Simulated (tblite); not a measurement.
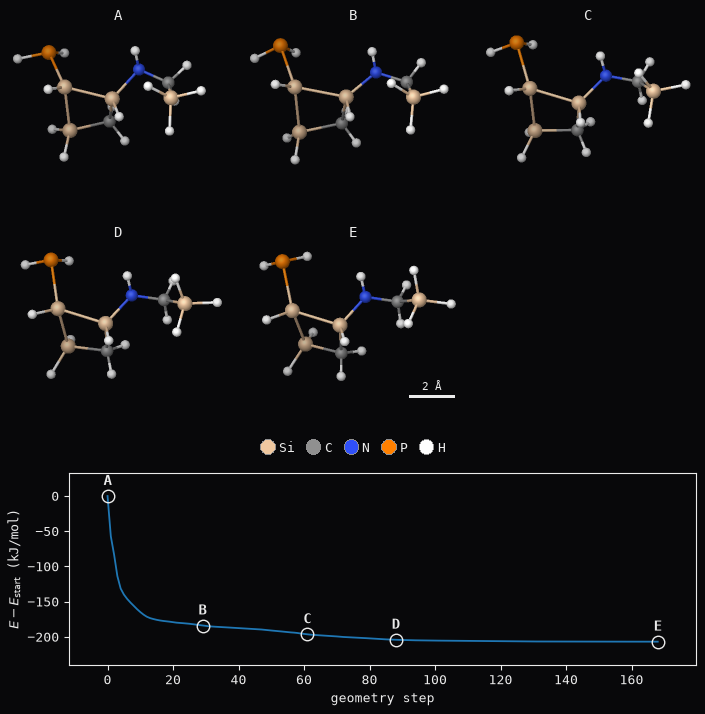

Frames of a relaxation of C2H14NPSi4, marked on the history of the run. A ball-and-stick model, seen at a tilt.

The calculation used GFN2-xTB geometry optimisation, gas phase in tblite 0.8.0. 

Question: What happens along the run?

Answer: After 168 geometry steps the energy has fallen by 206.7 kJ/mol. An H atom moves most after the best rigid fit: 2.05 Å. Largest moves by element: H 2.05 Å, P 0.95 Å, Si 0.89 Å, C 0.86 Å, N 0.71 Å. Near-neighbour distances that change, for instance: Si–Si 3.188 → 3.899 Å, Si–Si 2.622 → 3.041 Å, Si–Si 2.180 → 2.338 Å, Si–Si 2.235 → 2.365 Å. Among the angles between lasting bonds that change: Si–P–H 113.4° → 94.8°, C–N–Si 106.2° → 124.0°, Si–Si–P 109.0° → 124.1°. Among other motions, torsion angles change about C–Si by about 45°, C–Si by about 40°, Si–Si by about 25°. From step 0 to 29: an H atom moves most (0.51 Å), energy −183.9 kJ/mol. From step 29 to 61: an H atom moves most (0.72 Å), energy −12.5 kJ/mol. From step 61 to 88: H atoms move most (0.71 Å), energy −7.74 kJ/mol. From step 88 to 168: an H atom moves most (0.61 Å), energy −2.69 kJ/mol.

Cost: the GFN2-xTB geometry optimisation behind this (22 atoms in its input) took 2.6 s of wall time on one thread of Arm Neoverse V1, with a peak memory of 0.18 GiB. The host was shared with other jobs.
